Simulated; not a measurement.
**YNb: a trial structure relaxed**

The task: take a trial cell of YNb to zero force and stress.

Method: DFT PBE, scalar-relativistic, plane waves, PAW.

**1. The starting structure**

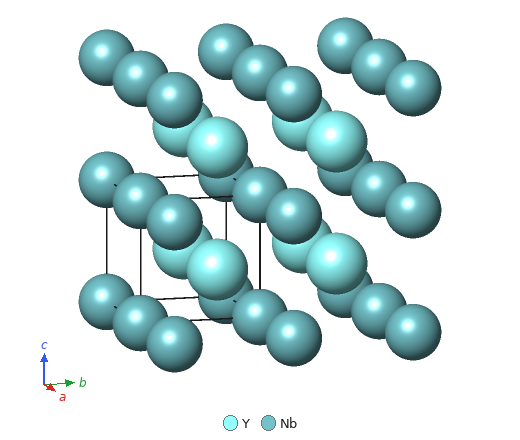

The starting structure, seen slightly off an axis (yttrium light teal, niobium teal). 2×2×2 cells are drawn. Atoms on the faces are drawn again on the opposite ones.

Structure file:

```cif
data_structure
_symmetry_space_group_name_H-M 'P 1'
_symmetry_Int_Tables_number 1
_cell_length_a 3.6927
_cell_length_b 3.6927
_cell_length_c 3.6927
_cell_angle_alpha 90.000
_cell_angle_beta 90.000
_cell_angle_gamma 90.000
_cell_volume 50.35
loop_
_atom_site_label
_atom_site_type_symbol
_atom_site_fract_x
_atom_site_fract_y
_atom_site_fract_z
_atom_site_occupancy
Y1 Y 0.50000 0.50000 0.50000 1
Nb1 Nb 0.00000 0.00000 0.00000 1
```

Recipe of the guess: ordered superstructure of bcc (Pm-3m, No. 221). Lengths come from tabulated atomic sizes and are only a guess.

**2. A first look at the guess**

The input, input.yaml:

```yaml
crystal:
  lattice:
    - [3.69272955, 0.0, 0.0]
    - [0.0, 3.69272955, 0.0]
    - [0.0, 0.0, 3.69272955]
  atoms:
    - { symbol: "Y", position: [0.5, 0.5, 0.5] }
    - { symbol: Nb, position: [0.0, 0.0, 0.0] }
basis:
  ecutwfc: 420
kpoints:
  mp_grid: { grid: [6, 6, 6] }
hamiltonian:
  xc: pbe
scf:
  occupations: { method: gaussian, width: 0.1 }
  lower_state_search: "off"
output:
  forces: true
  stress: true
  eigenvalues: true
```

Started as:

```console
dft run input.yaml --threads 1 --pin off --max-ram 2048MiB --backend cpu --events-out ev --progress --plain --runs-dir out
```

The log of the run (excerpt; [...] marks lines left out):

```text
Warning: RAYON_NUM_THREADS=1 ignored (pool sized by the plan → 1); use --threads N
[...]
Pseudopotentials: kind: paw
Pseudopotential: Y, paw, valence charge 11, recommended cutoff 420 eV (normal), Y.paw
Pseudopotential: Nb, paw, valence charge 13, recommended cutoff 420 eV (normal), Nb.paw
Functional definition: PBE
[...]
Crystal: 2 atoms, lattice volume = 50.355 Å³
Basis set: ecut = 420 eV, 1021 PW (Γ), exchange–correlation on 50×50×50 points (8 copies of the dense FFT grid, shifted against one another)
Bands: 16, of which v1, the nominal top of the filled ones, is band 12 counted from 1 (11 counted from 0)
Symmetry: 48 space group operations
Space group: Pm-3m (ITA 221), of the structure as read, at distance tolerance 3.7e-5 Å
k-points: 20 of 216
[...]
SCF iter   1: F=—  HF=-8399.735607 eV  |F-HF|=—  |Δ(HF+E_count)|=         —  Δρ=2.31e-3  dr2=3.90e-3  ethr=1.77e-3  ⟨swp⟩=5.0  Hψ=1359  notcnv=0
[...]
SCF iter   6: F=-8399.735949 eV  HF=-8399.735949 eV  |F-HF|=1.30e-9  |Δ(HF+E_count)|=   2.86e-8  Δρ=4.87e-6  dr2=8.95e-9  ethr=4.17e-10  ⟨swp⟩=5.0  Hψ=1149  notcnv=0
[...]
SCF converged after 6 iterations
Free energy (F): -8399.735949 eV
[...]
E sigma→0 (E₀):  -8399.726915 eV
Entropy (-TS):   -0.018068 eV (-9.034 meV/atom)
Fermi energy:    12.260979 eV
[...]
--- Forces (eV/Å), atoms counted from 1 ---
  atom   1  Y      0.00000000     0.00000000     0.00000000
  atom   2  Nb    -0.00000000    -0.00000000     0.00000000
[...]
--- Stress (GPa, compression-positive) ---
       -4.343326      -0.000000       0.000000
        0.000000      -4.343326       0.000000
        0.000000       0.000000      -4.343326
  P = ⅓ Tr σ = -4.3433 GPa (-43.433 kbar)
--- Band table (eV; the first three rows and the last of 20) ---
  k-point 0: bands = ["-42.4675", "-29.4118", "-18.4950", "-18.4950", "-18.4950", "-9.3545", "-9.3545", "-9.3545", "7.2312", "10.0820", "10.0820", "13.0956", "13.0956", "13.0956", "15.8745", "15.8745"]
[...]
```

Run time: 1.8 s. Hardware: 1 thread of Arm Neoverse N1, shared host; peak memory 0.29 GiB.

From the probe: pressure -4.3 GPa, largest force 0.00 eV/Å, gap on this mesh none (metal). A cheap, loose relaxation comes first.

**3. A loose first relaxation**

input.yaml, as its differences from that of step 2:

```diff
@@ -21 +21,6 @@
   eigenvalues: true
+relax:
+  adjacent_minimum: "off"
+  f_tol: 0.04
+  max_steps: 70
+  cell: { stress_tol: 0.4 }
```

Started as:

```console
dft run input.yaml --threads 1 --pin off --max-ram 2048MiB --backend cpu --events-out ev --progress --plain --runs-dir out
```

The log of the run:

```text
Warning: RAYON_NUM_THREADS=1 ignored (pool sized by the plan → 1); use --threads N
Engine: dft, aarch64-unknown-linux-gnu
Pseudopotentials: kind: paw
Pseudopotential: Y, paw, valence charge 11, recommended cutoff 420 eV (normal), Y.paw
Pseudopotential: Nb, paw, valence charge 13, recommended cutoff 420 eV (normal), Nb.paw
Functional definition: PBE
  parameter kappa = 0.804
  parameter beta = 0.06672455060314922
  exchange = pbe_x(kappa = kappa, mu = beta*pi^2/3)
  correlation = pbe_c(beta = beta)
Crystal: 2 atoms, lattice volume = 50.355 Å³
Basis set: ecut = 420 eV, 1021 PW (Γ), exchange–correlation on 50×50×50 points (8 copies of the dense FFT grid, shifted against one another)
Bands: 16, of which v1, the nominal top of the filled ones, is band 12 counted from 1 (11 counted from 0)
Symmetry: 48 space group operations
Space group: Pm-3m (ITA 221), of the structure as read, at distance tolerance 3.7e-5 Å
k-points: 20 of 216
Non-local potential: Y, projectors of the file, l = 0: 3, l = 1: 2, l = 2: 2, l = 3: 1
Non-local potential: Nb, projectors of the file, l = 0: 3, l = 1: 2, l = 2: 2, l = 3: 1
PAW form: soft (Blöchl's): semilocal exchange-correlation on the pseudo side does not see the compensation charge
PAW one-centre angular grid: Y, 590 points (default); XC on 64 Gauss nodes
PAW one-centre angular grid: Nb, 590 points (default); XC on 64 Gauss nodes
Initial density: superposition of atomic densities (neutral atoms: chi_scale 0, normalization atom), corrected by the library's trained network
Initial wavefunctions: pseudopotential atomic-orbital guess
Functional: x = pbe(κ = 0.804, μ = 0.2195149727645171), c = pbe(β = 0.06672455060314922)
SCF iter   1: F=—  HF=-8399.735607 eV  |F-HF|=—  |Δ(HF+E_count)|=         —  Δρ=2.31e-3  dr2=3.90e-3  ethr=1.77e-3  ⟨swp⟩=5.0  Hψ=1359  notcnv=0
preconditioner: auto → Resta (q_TF=auto, 2.411 Å⁻¹)  ε∞=26.0  [insulator: Δε(μ)=0.107 eV  Ē_g=2.961 eV  σ=0.100 eV  W_gap=0.55  n_scr=18 (ndim 8)  ℏωp=14.8 eV  f_vac=0.000  D(μ)=3.66/eV (n_scr^D=32)  ε∞_Penn≈26.0]
SCF iter   2: F=—  HF=-8399.735935 eV  |F-HF|=—  |Δ(HF+E_count)|=   3.27e-4  Δρ=1.36e-3  dr2=9.28e-4  ethr=1.62e-5  ⟨swp⟩=2.1  Hψ=566  notcnv=0
SCF iter   3: F=—  HF=-8399.735923 eV  |F-HF|=—  |Δ(HF+E_count)|=   1.18e-5  Δρ=4.67e-4  dr2=1.87e-4  ethr=3.87e-6  ⟨swp⟩=2.0  Hψ=499  notcnv=0
SCF iter   4: F=—  HF=-8399.735913 eV  |F-HF|=—  |Δ(HF+E_count)|=   9.85e-6  Δρ=1.18e-4  dr2=5.56e-6  ethr=7.80e-7  ⟨swp⟩=2.0  Hψ=365  notcnv=0
SCF iter   5: F=—  HF=-8399.735949 eV  |F-HF|=—  |Δ(HF+E_count)|=   3.62e-5  Δρ=2.44e-5  dr2=2.32e-7  ethr=2.32e-8  ⟨swp⟩=2.0  Hψ=535  notcnv=0
SCF iter   6: F=-8399.735949 eV  HF=-8399.735949 eV  |F-HF|=1.30e-9  |Δ(HF+E_count)|=   2.86e-8  Δρ=4.87e-6  dr2=8.95e-9  ethr=4.17e-10  ⟨swp⟩=5.0  Hψ=1149  notcnv=0
SCF 1 converged in 6 iterations: F = -8399.735949 eV  dr2 = 8.95e-9
relax step   1: F+E_penalty+E_count = -8399.73594923 eV  Δ(F+E_penalty+E_count) = +0.000e0 eV  max|allowed force component| = 1.052e-30 eV/Å  Δτ_max = 0.0000 Å  P = -4.343 GPa  Ω = 50.355 Å³  (6 SCF iters, dr2 threshold 1.00e-7 eV, accepted)
Crystal: 2 atoms, lattice volume = 45.495 Å³
Basis set: ecut = 420 eV, 895 PW (Γ), exchange–correlation on 50×50×50 points (8 copies of the dense FFT grid, shifted against one another)
Initial density: handed on by an earlier stage of this run
Initial wavefunctions: those handed on with the density
iter 1 solved again at ethr=2.79e-4 eV; its pass at ethr=3.10e-3 eV (dr2=6.70e-2 eV) is discarded
SCF iter   1: F=—  HF=-8399.773379 eV  |F-HF|=—  |Δ(HF+E_count)|=         —  Δρ=7.74e-3  dr2=6.74e-2  ethr=2.79e-4  ⟨swp⟩=1.1  Hψ=1988  notcnv=0
preconditioner: auto → none  [metal: Δε(μ)=0.025 eV  Ē_g=3.251 eV  σ=0.100 eV  W_gap=0.14  n_scr=6 (ndim 8)  ℏωp=15.6 eV  f_vac=0.000  D(μ)=3.90/eV (n_scr^D=56)]
SCF iter   2: F=—  HF=-8399.760988 eV  |F-HF|=—  |Δ(HF+E_count)|=   1.24e-2  Δρ=2.23e-3  dr2=3.43e-3  ethr=2.79e-4  ⟨swp⟩=2.0  Hψ=386  notcnv=0
SCF iter   3: F=—  HF=-8399.760483 eV  |F-HF|=—  |Δ(HF+E_count)|=   5.04e-4  Δρ=6.01e-4  dr2=1.15e-4  ethr=1.43e-5  ⟨swp⟩=1.9  Hψ=369  notcnv=0
SCF iter   4: F=—  HF=-8399.760524 eV  |F-HF|=—  |Δ(HF+E_count)|=   4.08e-5  Δρ=8.62e-5  dr2=1.60e-6  ethr=4.79e-7  ⟨swp⟩=2.2  Hψ=433  notcnv=0
iter 5 did not close the SCF: its close was put off for the readings that it lacked (scf_convergence_deferred on its scf_iter line)
SCF iter   5: F=-8399.760525 eV  HF=-8399.760525 eV  |F-HF|=8.97e-9  |Δ(HF+E_count)|=   1.46e-6  Δρ=8.91e-6  dr2=2.36e-8  ethr=6.68e-9  ⟨swp⟩=2.5  Hψ=530  notcnv=0
SCF iter   6: F=-8399.760525 eV  HF=-8399.760525 eV  |F-HF|=7.46e-11  |Δ(HF+E_count)|=   1.96e-9  Δρ=1.78e-6  dr2=4.48e-10  ethr=9.84e-11  ⟨swp⟩=1.9  Hψ=990  notcnv=0
SCF 2 converged in 6 iterations: F = -8399.760525 eV  dr2 = 4.48e-10
relax step   2: F+E_penalty+E_count = -8399.76052547 eV  Δ(F+E_penalty+E_count) = -2.458e-2 eV  max|allowed force component| = 1.660e-30 eV/Å  Δτ_max = 0.0000 Å  P = +3.325 GPa  Ω = 45.495 Å³  energy of the carried Pulay correction = +3.582e-4 eV  (6 SCF iters, dr2 threshold 2.00e-7 eV, accepted)
Crystal: 2 atoms, lattice volume = 47.482 Å³
Basis set: ecut = 420 eV, 925 PW (Γ), exchange–correlation on 50×50×50 points (8 copies of the dense FFT grid, shifted against one another)
iter 1 solved again at ethr=5.06e-5 eV; its pass at ethr=3.10e-3 eV (dr2=1.21e-2 eV) is discarded
SCF iter   1: F=—  HF=-8399.781230 eV  |F-HF|=—  |Δ(HF+E_count)|=         —  Δρ=3.28e-3  dr2=1.29e-2  ethr=5.06e-5  ⟨swp⟩=1.1  Hψ=1973  notcnv=0
preconditioner: auto → none  [metal: Δε(μ)=0.054 eV  Ē_g=3.120 eV  σ=0.100 eV  W_gap=0.30  n_scr=6 (ndim 8)  ℏωp=15.2 eV  f_vac=0.000  D(μ)=3.98/eV (n_scr^D=56)]
SCF iter   2: F=—  HF=-8399.778935 eV  |F-HF|=—  |Δ(HF+E_count)|=   2.30e-3  Δρ=9.32e-4  dr2=6.39e-4  ethr=5.06e-5  ⟨swp⟩=1.9  Hψ=370  notcnv=0
SCF iter   3: F=—  HF=-8399.778849 eV  |F-HF|=—  |Δ(HF+E_count)|=   8.62e-5  Δρ=2.52e-4  dr2=2.21e-5  ethr=2.66e-6  ⟨swp⟩=1.9  Hψ=372  notcnv=0
SCF iter   4: F=—  HF=-8399.778880 eV  |F-HF|=—  |Δ(HF+E_count)|=   3.10e-5  Δρ=3.99e-5  dr2=3.66e-7  ethr=9.22e-8  ⟨swp⟩=2.0  Hψ=408  notcnv=0
iter 5 did not close the SCF: its close was put off for the readings that it lacked (scf_convergence_deferred on its scf_iter line)
SCF iter   5: F=-8399.778880 eV  HF=-8399.778880 eV  |F-HF|=2.09e-9  |Δ(HF+E_count)|=   3.49e-7  Δρ=4.83e-6  dr2=7.22e-9  ethr=1.53e-9  ⟨swp⟩=2.3  Hψ=521  notcnv=0
SCF iter   6: F=-8399.778880 eV  HF=-8399.778880 eV  |F-HF|=1.82e-11  |Δ(HF+E_count)|=   1.08e-9  Δρ=8.69e-7  dr2=1.20e-10  ethr=3.01e-11  ⟨swp⟩=1.9  Hψ=951  notcnv=0
SCF 3 converged in 6 iterations: F = -8399.778880 eV  dr2 = 1.20e-10
relax step   3: F+E_penalty+E_count = -8399.77888042 eV  Δ(F+E_penalty+E_count) = -1.835e-2 eV  max|allowed force component| = 3.911e-30 eV/Å  Δτ_max = 0.0000 Å  P = -0.234 GPa  Ω = 47.482 Å³  energy of the carried Pulay correction = +2.074e-4 eV  (6 SCF iters, dr2 threshold 2.00e-7 eV, accepted)
Initial wavefunctions: pseudopotential atomic-orbital guess (no wavefunctions were taken with the density)
iter 1 solved again at ethr=2.62e-8 eV; its pass at ethr=3.10e-3 eV (dr2=6.30e-6 eV) is discarded
SCF iter   1: F=—  HF=-8399.778642 eV  |F-HF|=—  |Δ(HF+E_count)|=         —  Δρ=5.67e-5  dr2=1.97e-7  ethr=2.62e-8  ⟨swp⟩=3.1  Hψ=2358  notcnv=0
preconditioner: auto → none  [metal: Δε(μ)=0.060 eV  Ē_g=3.124 eV  σ=0.100 eV  W_gap=0.33  n_scr=6 (ndim 8)  ℏωp=15.2 eV  f_vac=0.000  D(μ)=3.85/eV (n_scr^D=32)]
SCF iter   2: F=—  HF=-8399.778667 eV  |F-HF|=—  |Δ(HF+E_count)|=   2.54e-5  Δρ=2.73e-5  dr2=4.08e-8  ethr=8.20e-10  ⟨swp⟩=2.8  Hψ=536  notcnv=0
SCF iter   3: F=—  HF=-8399.778667 eV  |F-HF|=—  |Δ(HF+E_count)|=   5.69e-8  Δρ=2.66e-6  dr2=1.53e-9  ethr=1.70e-10  ⟨swp⟩=2.0  Hψ=543  notcnv=0
iter 4 did not close the SCF: its close was put off for the readings that it lacked (scf_convergence_deferred on its scf_iter line)
SCF iter   4: F=-8399.778667 eV  HF=-8399.778667 eV  |F-HF|=6.37e-11  |Δ(HF+E_count)|=  6.17e-10  Δρ=6.97e-7  dr2=4.79e-11  ethr=6.38e-12  ⟨swp⟩=2.3  Hψ=468  notcnv=0
iter 5 did not close the SCF: its close was put off for the readings that it lacked (scf_convergence_deferred on its scf_iter line)
SCF iter   5: F=-8399.778667 eV  HF=-8399.778667 eV  |F-HF|=1.82e-12  |Δ(HF+E_count)|=  6.91e-11  Δρ=3.68e-8  dr2=4.21e-13  ethr=1.00e-12  ⟨swp⟩=1.0  Hψ=320  notcnv=0
SCF iter   6: F=-8399.778667 eV  HF=-8399.778667 eV  |F-HF|=0.00e0  |Δ(HF+E_count)|=  1.82e-12  Δρ=5.48e-9  dr2=1.11e-14  ethr=1.00e-12  ⟨swp⟩=1.4  Hψ=728  notcnv=0
SCF 4 converged in 6 iterations: F = -8399.778667 eV  dr2 = 1.11e-14
relax step   4: F+E_penalty+E_count = -8399.77866723 eV  Δ(F+E_penalty+E_count) = +2.132e-4 eV  max|allowed force component| = 2.071e-30 eV/Å  Δτ_max = 0.0000 Å  P = -0.234 GPa  Ω = 47.482 Å³  stress off target by 2.34e-1 GPa  SCF on the basis re-selected at this cell (its energy is not comparable with the rows above)  (6 SCF iters)
basis re-selected at this cell: Δ(F+E_penalty+E_count) = +2.132e-4 eV, ΔP = +0.000 GPa vs the last step (what re-selecting the basis moved, of the pressure what is left beyond the Pulay correction that the steps carried, after the strain that the cell walked since its last selection, with what the two solves' SCF thresholds leave and, on support functions, any second-order correction that the steps lacked; it is no measure of the basis error at this ecutwfc). This SCF's stress stands 2.34e-1 GPa from its target on what of the cell is left free (relax.cell.stress_tol is 4.00e-1 GPa) and its largest allowed force component is 2.07e-30 eV/Å (relax.f_tol is 4.00e-2 eV/Å): within both
SCF converged after 6 iterations
Free energy (F): -8399.778667 eV
Harris-Foulkes:  -8399.778667 eV  (|F-HF|=0.00e0)
Internal energy: -8399.759416 eV  (E = F + TS)
E sigma→0 (E₀):  -8399.769042 eV
Entropy (-TS):   -0.019251 eV (-9.625 meV/atom)
Fermi energy:    13.143966 eV
--- Per-component energies (eV) ---
  E_band       = -201.398742
  E_kinetic    = 699.782209
  E_local      = -1363.702713  (includes V_loc(G=0)·N_el)
  E_nonlocal   = 172.062669
  E_hartree    = 431.431689
  E_xc         = -348.059774
  E_vxc        = -410.970288  (∫ρ·V_xc dr)
  E_paw        = -5899.263667  (= ΣΔE_a)
  E_vpaw       = -161.434004  (= ΣTr[D̂ρ^β])
  E_aug_tail   = 0.000008  (compensation charges beyond the density's cutoff)
  E_ewald      = -2092.009838
  E_smearing   = -0.019251  (= −TS)
  E_closure    = -0.000000  (closes the sum)
  Σ components = -8399.778667   (vs F -8399.778667, Δ=0.00e0)
--- Forces (eV/Å), atoms counted from 1 ---
  atom   1  Y      0.00000000    -0.00000000    -0.00000000
  atom   2  Nb     0.00000000    -0.00000000    -0.00000000
  max |Σ_I F_I| component: 4.27e-30 eV/Å
--- Stress (GPa, compression-positive) ---
       -0.233642      -0.000000      -0.000000
       -0.000000      -0.233642       0.000000
       -0.000000       0.000000      -0.233642
  P = ⅓ Tr σ = -0.2336 GPa (-2.336 kbar)
--- Band table (eV; the first three rows and the last of 20) ---
  k-point 0: bands = ["-41.4893", "-28.3572", "-17.5271", "-17.5271", "-17.5271", "-8.3011", "-8.3011", "-8.3011", "8.0242", "10.7440", "10.7440", "14.0089", "14.0089", "14.0089", "16.9387", "16.9387"]
  k-point 1: bands = ["-41.4878", "-28.3529", "-17.5482", "-17.5238", "-17.5238", "-8.3889", "-8.3001", "-8.3001", "8.4897", "10.9838", "11.0723", "13.9244", "13.9244", "14.1626", "16.2593", "17.1059"]
  k-point 2: bands = ["-41.4849", "-28.3444", "-17.5899", "-17.5171", "-17.5171", "-8.5593", "-8.2980", "-8.2980", "9.7050", "11.5927", "11.6504", "13.8152", "13.8152", "14.5352", "14.8664", "16.3215"]
  k-point 19: bands = ["-41.4726", "-28.2958", "-17.6005", "-17.6005", "-17.6005", "-8.5697", "-8.5697", "-8.5697", "12.4953", "12.4953", "12.4953", "13.0096", "13.0096", "13.0096", "15.8904", "15.8904"]
--- Relaxed structure (3 steps of the walk, 3 accepted, 1 SCFs on fresh bases) ---
  F+E_penalty+E_count = -8399.77866723 eV   max|allowed force component| = 2.071e-30 eV/Å   (the final SCF, on the basis selected at the relaxed cell)
  cell:  # Å, volume = 47.4823 Å³
    - [3.621128849375081, -2.632104257329222e-33, 1.0271626370065257e-33]
    - [-2.632104257329222e-33, 3.621128849375081, 0.0]
    - [-1.2839532962581572e-34, 0.0, 3.621128849375081]
  atoms:
    - { symbol: Y, position: [0.5, 0.5, 0.5] }
    - { symbol: Nb, position: [-2.0999591875195654e-48, -1.1952105877581943e-35, -1.3038660957361963e-35] }
```

Wall time 7.9 s (1 thread of Arm Neoverse N1, shared host); peak memory 0.31 GiB.

The steps of the relaxation:

```csv
step,energy from step 1 (eV/cell),largest force component (eV/Å),pressure (GPa),volume (Å³)
1,0.0000,0.0000,-4.34,50.36
2,-0.0246,0.0000,3.33,45.50
3,-0.0429,0.0000,-0.23,47.48
4,-0.0427,0.0000,-0.23,47.48
```

Step 1 is the start. Step 4 repeats the geometry before it on a plane-wave basis chosen anew for that cell, so its energy need not be comparable with the rows above.

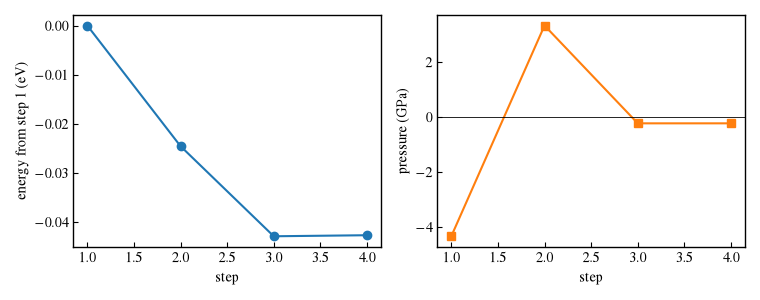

Energy and pressure along the relaxation.

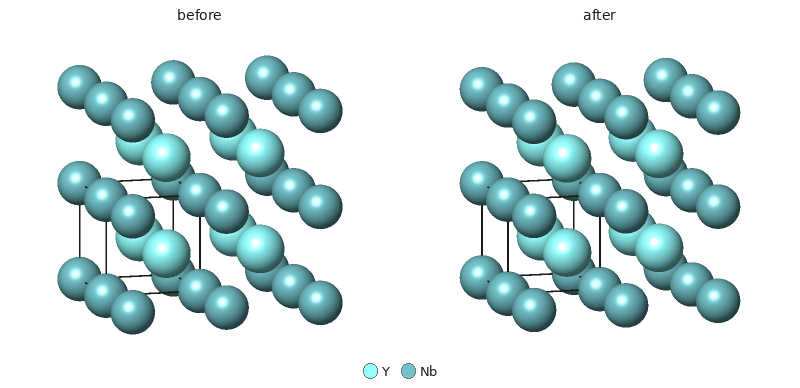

The structure before (left) and after (right) the relaxation, drawn at the same scale. The change is too small to see at this scale.

|  | before | after | change |
| --- | --- | --- | --- |
| a (Å) | 3.693 | 3.621 | -1.9 % |
| b (Å) | 3.693 | 3.621 | -1.9 % |
| c (Å) | 3.693 | 3.621 | -1.9 % |
| volume (Å³/atom) | 25.18 | 23.74 | -5.7 % |
| shortest distance (Å) | 3.198 | 3.136 | -1.9 % |
| space group (0.01 Å) | Pm-3m | Pm-3m | same |

Forces and stress were held to the start's 48 operations: a distortion of lower symmetry was not tested.

**4. Spin check on a coarse mesh**

The input, input.yaml:

```yaml
crystal:
  lattice:
    - [3.6211288494, 0.0, 0.0]
    - [0.0, 3.6211288494, 0.0]
    - [0.0, 0.0, 3.6211288494]
  atoms:
    - { symbol: "Y", position: [0.5, 0.5, 0.5] }
    - { symbol: Nb, position: [0.0, 0.0, 0.0], spin: 1.0 }
basis:
  ecutwfc: 420
kpoints:
  mp_grid: { grid: [6, 6, 6] }
hamiltonian:
  xc: pbe
scf:
  occupations: { method: gaussian, width: 0.1 }
  lower_state_search: "off"
output:
  forces: true
  stress: true
  eigenvalues: true
  populations: true
magnetization:
  spin_polarized: true
```

Started as:

```console
dft run input.yaml --threads 1 --pin off --max-ram 2048MiB --backend cpu --events-out ev --progress --plain --runs-dir out
```

The log of the run (excerpt; [...] marks lines left out):

```text
[...]
SCF converged after 18 iterations
Magnetization: 0.0000 μB (12.0000 up, 12.0000 down)
Absolute magnetization: 0.0000 μB (∫|ρ↑−ρ↓|, with the PAW one-centre terms)
Spin contamination: 0.0000 ħ² per cell (⟨S²⟩ above its minimum at these occupations)
Per-site moments (μB) at R_I (Å): [(3.980391475685262e-7, 1.2935956992573099), (1.8539530132033153e-6, 1.2935956992573099)]
Free energy (F): -8399.778667 eV
[...]
E sigma→0 (E₀):  -8399.769042 eV
Entropy (-TS):   -0.019251 eV (-9.625 meV/atom)
Fermi energy:    13.143966 eV
[...]
--- Forces (eV/Å), atoms counted from 1 ---
  atom   1  Y      0.00000000    -0.00000000    -0.00000000
  atom   2  Nb    -0.00000000    -0.00000000     0.00000000
[...]
--- Stress (GPa, compression-positive) ---
       -0.233642       0.000000       0.000000
       -0.000000      -0.233642       0.000000
        0.000000       0.000000      -0.233642
  P = ⅓ Tr σ = -0.2336 GPa (-2.336 kbar)
--- Band table (eV; the first three rows and the last of 40) ---
  k-point 0 ↑: bands = ["-41.4893", "-28.3572", "-17.5271", "-17.5271", "-17.5271", "-8.3011", "-8.3011", "-8.3011", "8.0242", "10.7440", "10.7440", "14.0089", "14.0089", "14.0089", "16.9387", "16.9387", "19.4668"]
[...]
--- Löwdin populations: 2 sites ---
  site symbol       q [e]    m [muB]
     0      Y     10.9032     0.0000
     1     Nb     13.0164     0.0000
  spilling = 0.003350 (of n_electrons = 24.000000)
```

Run time: 7.5 s. Hardware: 1 thread of Arm Neoverse N1, shared host; peak memory 0.3 GiB.

Site by site:

| atom | Löwdin electrons |
| --- | --- |
| Y1 | 10.90 |
| Nb2 | 13.02 |

The same cell is solved with trial moments on Nb. The largest site moment that stays is 0.00 μB and the cell's total 0.00 μB. The workflow keeps spin only above 0.25 μB on a site, so the next run goes without spin.

(Continued in part 2 of 2.)
